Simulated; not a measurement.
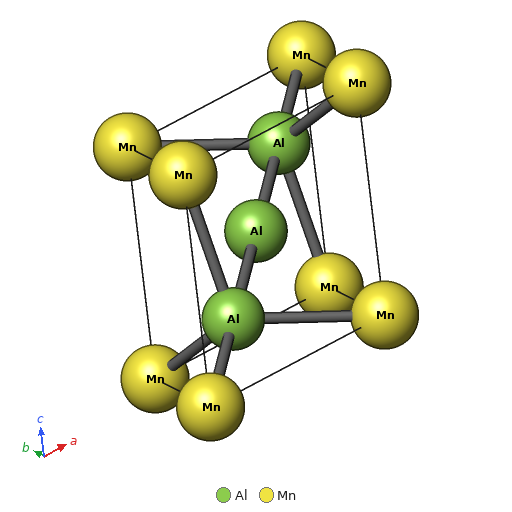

System: MnAl₃, space group Fm-3m (No. 225) (cell built by us, not taken from a database). The picture shows the cell.

Input of the run:
```
crystal:
  lattice:
    - [0.0, 3.0078250317, 3.0078250317]
    - [3.0078250317, 0.0, 3.0078250317]
    - [3.0078250317, 3.0078250317, 0.0]
  atoms:
    - { symbol: Al, position: [0.25, 0.25, 0.25] }
    - { symbol: Al, position: [0.75, 0.75, 0.75] }
    - { symbol: Al, position: [0.5, 0.5, 0.5] }
    - { symbol: Mn, position: [0.0, 0.0, 0.0], spin: 4.0 }
basis:
  ecutwfc: 420
kpoints:
  mp_grid: { grid: [12, 12, 12] }
hamiltonian:
  xc: pbesol
scf:
  occupations: { method: fermi_dirac, width: 0.05 }
output:
  forces: true
  stress: true
  eigenvalues: true
  populations: true
  eigenstates:
    nscf_kmesh: { grid: [12, 12, 12] }
    top_band: c24
    exchange_couplings: { magnetic: [{ species: Mn }] }
magnetization:
  spin_polarized: true
```

Run as:
```bash
dft run input.yaml --threads 1 --pin off --max-ram 2560MiB --backend cpu --events-out ev --progress --plain --runs-dir out
```

How it was computed, with an electronic-structure code: Heisenberg couplings about the collinear state by the magnetic force theorem, E = - sum over ordered pairs of J e_i.e_j with unit vectors, positive J parallel, temperatures for classical moments in the order of the favoured wave vector, atoms from 1; plane waves, PAW. Level: PBEsol, collinear spin. The state reached is ferromagnetic.

cell charge 0 e; exact exchange fraction 0; potentials PAW default; wave cutoff 420 eV; k mesh 12x12x12; occupation rule Fermi–Dirac; occupation width 0.05 eV; coupling k mesh 12x12x12.

Predict the exchange couplings J of atom 4 (Mn) to its nearest 10 shells of magnetic neighbours. The cases: 4.25 Å; 6.02 Å; 7.37 Å; 8.51 Å; 9.51 Å; 10.42 Å; 11.25 Å; 12.03 Å; 12.76 Å 1; 12.76 Å 2.

The nearest shell has J = −3.6 meV, which favours antiparallel moments; the mean-field ordering temperature is about 190 K. The least value, −3.600 meV, is that of 4.25 Å, and the largest, 1.722 meV, that of 7.37 Å. The partner atom is 4 in every case.

```tsv
neighbour shell	exchange coupling J (meV)	number of such neighbours	partner atom
4.25 Å	-3.600	12	4
6.02 Å	-1.970	6	4
7.37 Å	1.722	24	4
8.51 Å	1.080	12	4
9.51 Å	0.182	24	4
10.42 Å	0.607	8	4
11.25 Å	-0.033	48	4
12.03 Å	0.270	6	4
12.76 Å 1	0.004	24	4
12.76 Å 2	-0.265	12	4
```

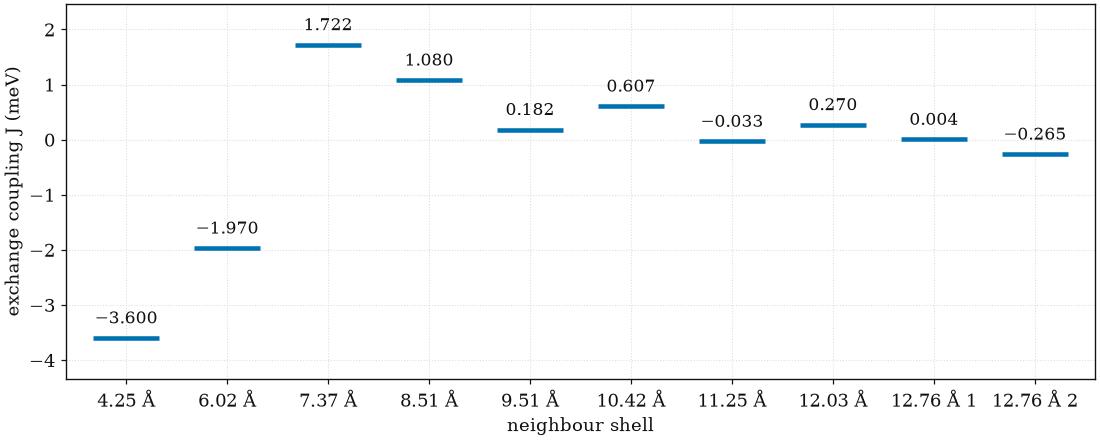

Note: couplings are rough on this mesh; the couplings favour another order.

The run behind this (4 atoms in its input) took 4.2 min of wall time on one thread of Arm Neoverse V1, with a peak memory of 1 GiB. The host was shared, so the time is rough. The program was a development build.
